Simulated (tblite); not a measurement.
C4H8ClNSi2: frequency calculation

System: C4H8ClNSi2.
Method: GFN2-xTB harmonic vibrations, gas phase (tblite 0.8.0).

It belongs to a series of runs on one base structure; here: C replaced by Si.

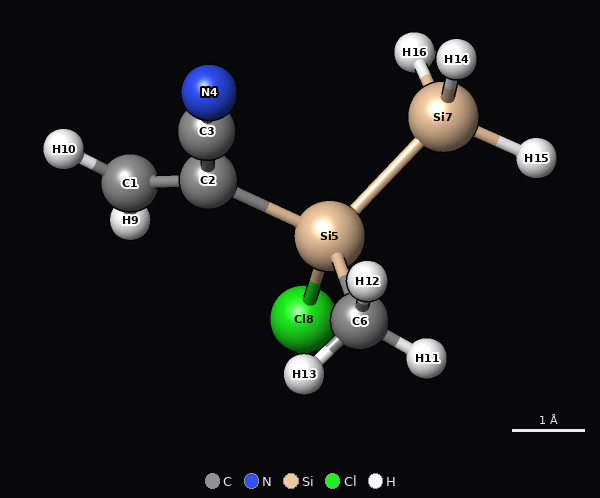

Fig. 1: The structure as given in the input (ball-and-stick view, seen at a tilt; atoms are numbered from 1 in the order of the input).

**Input file**
```
{"job": {"kind": "ir", "xc": "GFN2-xTB", "basis": "xTB"}, "charge": 0, "multiplicity": 1}
C      1.922358    -1.423002    -0.922474
C      1.278133    -0.505081    -0.200921
C      1.934232     0.145381     0.861166
N      2.422030     0.705258     1.736452
Si    -0.549797     0.010258    -0.445282
C     -0.514935     1.898025    -0.718925
Si    -1.842216    -0.690043     1.360636
Cl    -1.121502    -0.853838    -2.213532
H      1.433535    -1.931182    -1.736686
H      2.950943    -1.689461    -0.731650
H     -1.511807     2.286753    -0.908431
H     -0.123524     2.406408     0.157863
H      0.110726     2.172600    -1.565750
H     -1.358926    -0.059612     2.588589
H     -3.248820    -0.320923     1.184015
H     -1.788030    -2.142597     1.543520
```

The first line tells a small driver script what to run in tblite; the rest is the geometry in Å.

Hardware: 1 CPU thread, shared host.

Launch command:
```bash
OMP_NUM_THREADS=1 python <driver script> task.json out
```

**What the program printed**
```
mode    cm-1     km/mol
  1     -13.2      0.01
  2      24.1      4.51
  3      70.2      0.87
  4      97.3      3.19
  5      99.5      4.27
  6     118.2      0.10
  7     147.6      6.24
  8     151.0     11.14
  9     172.5     11.15
 10     258.9      2.07
 11     290.3      6.20
 12     360.2      8.65
 13     435.7     26.06
 14     444.9     29.20
 15     476.0     20.34
 16     506.4     28.75
 17     514.3     61.61
 18     631.9     15.74
 19     712.2      3.71
 20     734.8     46.81
 21     767.6    708.59
 22     788.9    130.97
 23     795.5    118.35
 24     818.4     78.77
 25     823.1     40.15
 26     918.0     19.62
 27     931.9     39.57
 28    1162.4     21.59
 29    1369.9     16.10
 30    1403.2      8.60
 31    1471.1      1.86
 32    1474.9      0.57
 33    1631.9      6.90
 34    2247.5    235.05
 35    2248.4    232.90
 36    2271.0    265.59
 37    2356.8    221.56
 38    3018.7     14.43
 39    3036.0     17.54
 40    3041.2      9.47
 41    3080.2     18.67
 42    3119.3     21.67
```

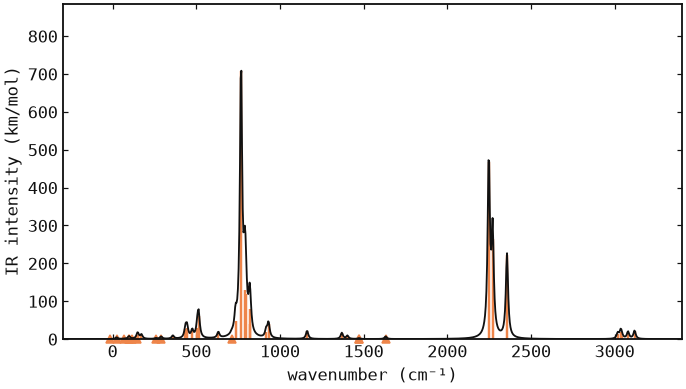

Fig. 2: Harmonic infrared spectrum, unscaled: sticks (degenerate modes added up, dark ones marked on the axis) with a Lorentzian envelope of 16 cm⁻¹ full width, scaled to the tallest stick; imaginary modes are drawn at negative wavenumbers. 42 modes from 13i to 3119 cm⁻¹, 1 imaginary beyond 8i (13i cm⁻¹): not a clean minimum; so soft a mode can be a shallow saddle, an incomplete relaxation or noise of the force constants. The strongest line is at 768 cm⁻¹ (709 km/mol).

**Key numbers**

```tsv
quantity	value
outcome	converged
total energy	−640.2661 eV
zero-point energy	64.3620 kcal/mol
wall time	1.4 s
peak memory	0.18 GiB
```

Hardware: one thread of Arm Neoverse N1. The machine was shared with other jobs.
